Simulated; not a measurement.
```yaml
atoms:
  - { symbol: Ga, position_ang: [-0.6768, 0.1779, -2.3505] }
  - { symbol: N, position_ang: [-2.1138, -0.8726, 0.6361] }
  - { symbol: N, position_ang: [0.0538, 0.0928, 1.9989] }
  - { symbol: O, position_ang: [0.1066, -0.3540, -0.8400] }
  - { symbol: Si, position_ang: [-0.3826, -0.8849, 0.6538] }
  - { symbol: H, position_ang: [-2.5992, -0.9924, 1.5185] }
  - { symbol: H, position_ang: [-2.6113, -1.3480, -0.1091] }
  - { symbol: H, position_ang: [0.3045, -2.1924, 0.8747] }
  - { symbol: H, position_ang: [-0.2929, 1.0436, 2.0657] }
  - { symbol: H, position_ang: [0.9890, 0.0198, 2.3819] }
  - { symbol: H, position_ang: [-2.0684, -0.4532, -2.6986] }
  - { symbol: H, position_ang: [0.1583, 1.1820, -3.2061] }
```

Geometry: PBE0-D4/def2-SVP.

Theory: isolated molecule in a Gaussian basis; Kohn-Sham density functional theory, functional PBE0.

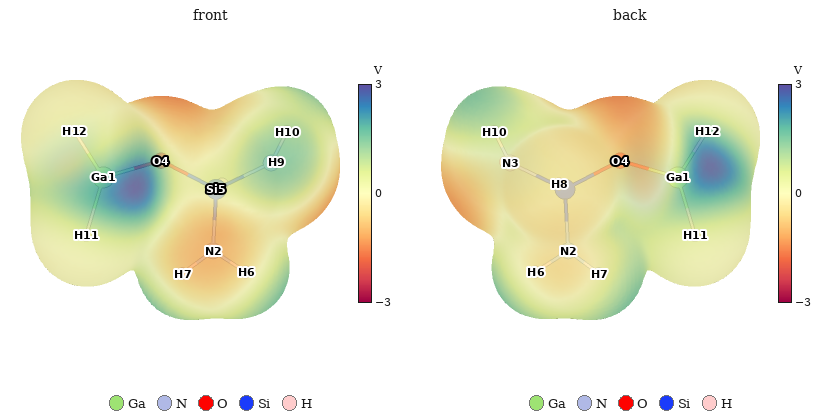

GaH$_{7}$N$_{2}$OSi. The molecular electrostatic potential painted on the density surface at 0.002 e/bohr³, seen from the front and from behind; red is negative and blue positive.

Describe the electrostatic potential map.

Answer. The most negative region (about −1.4 V) lies over O4, the most positive (about +2.8 V) over Ga1. O4 is a likely acceptor of a hydrogen bond.

The run behind this (12 atoms in its input) took 9 s on 2 threads of Arm Neoverse V2. The command was `dft run input.yaml --threads 2 --pin off --max-ram 6090MiB --events-out events.jsonl --progress --plain --runs-dir runs`. The host was shared with other jobs. The program was a development build.
